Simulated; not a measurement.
```xyz
9

C    -0.1389    1.4371   -0.4811
O     0.3237    0.2311   -1.0429
Ga    0.3386   -1.3015   -0.1569
O    -0.2940   -1.1415    1.5060
H     0.6679    2.1783   -0.4847
H    -0.4942    1.3226    0.5489
H    -0.9625    1.8318   -1.0860
H     0.8583   -2.6012   -0.8135
H    -0.2989   -1.9567    2.0103
```

Geometry: PBE0-D4/def2-TZVP.

Level of theory: RKS PBE0-D4/def2-TZVPP.

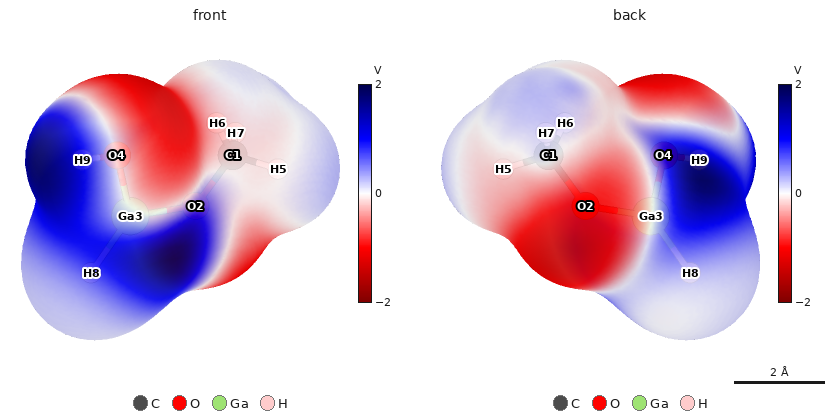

CH5GaO2. The molecular electrostatic potential painted on the density surface at 0.001 e/bohr³, seen from the front and from behind; red is negative and blue positive.

**Describe the electrostatic potential map.**

The most negative region (about −1.3 V, or −30 kcal/mol for a unit charge) lies over O2, the most positive (about +1.9 V, or +44 kcal/mol for a unit charge) over Ga3 and H9. O2 is a likely acceptor of a hydrogen bond.

Timing: the PBE0-D4/def2-TZVPP single point behind this (9 atoms in its input) took 3 s of wall time on 2 threads of AMD EPYC 7R13. The host was shared, and the program was a development build.
